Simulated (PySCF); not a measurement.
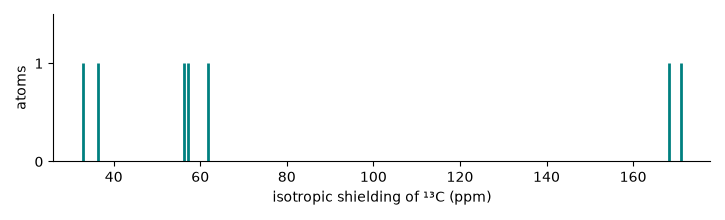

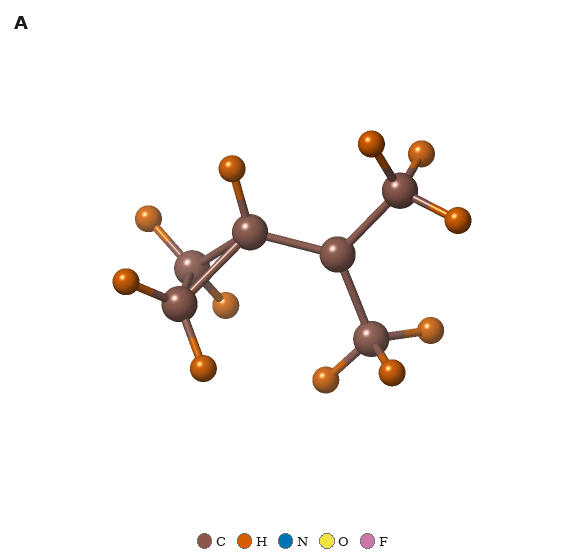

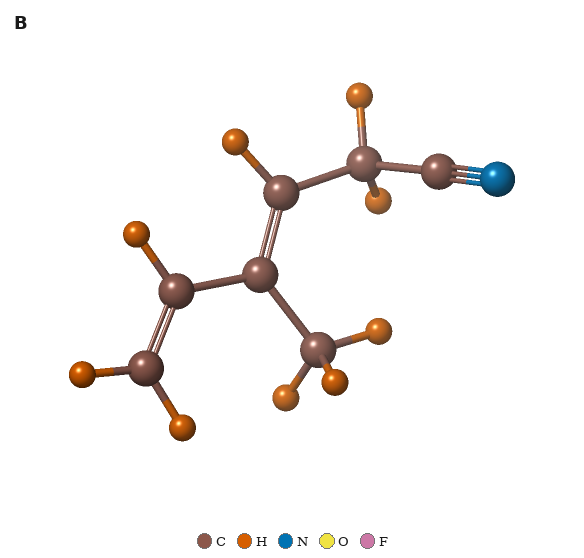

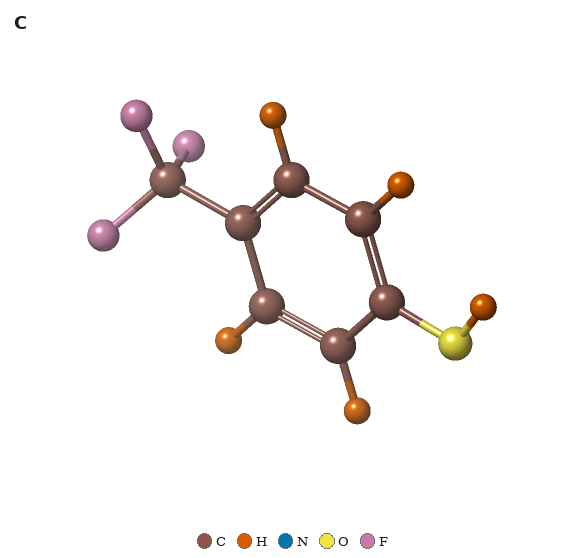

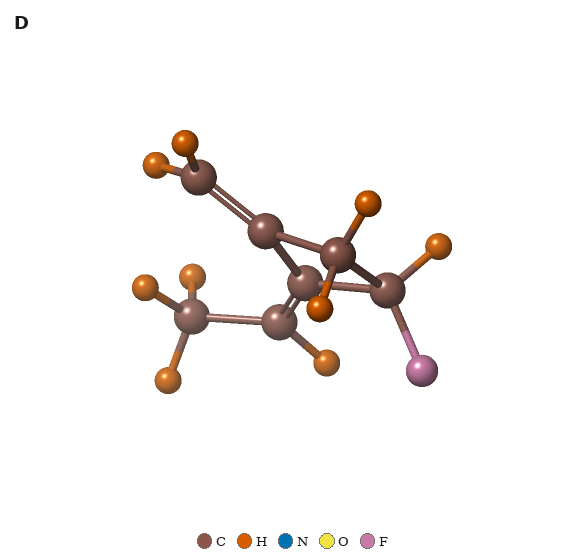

The sticks are computed shieldings of one of the molecules, for one fixed geometry (PBE0-D3(BJ)/def2-SVP) with near-equal lines merged to their mean. Low shielding means a high chemical shift. Method: GIAO PBE0/pcSseg-1 NMR shielding, non-relativistic, IEF-PCM methanol (PySCF 2.14.0).

Match the spectrum to a structure.

Answer. B, `C=C/C(C)=C/CC#N`. Its 7 C atoms give lines at 32.9, 36.3, 56.1, 57.1, 61.9, 168.4, 171.0 ppm.

Run times: 4 timed runs behind this (PBE0/pcSseg-1 NMR shielding; inputs of 16 to 17 atoms) took 51 to 69 s of wall time each, on one thread (processor not recorded).
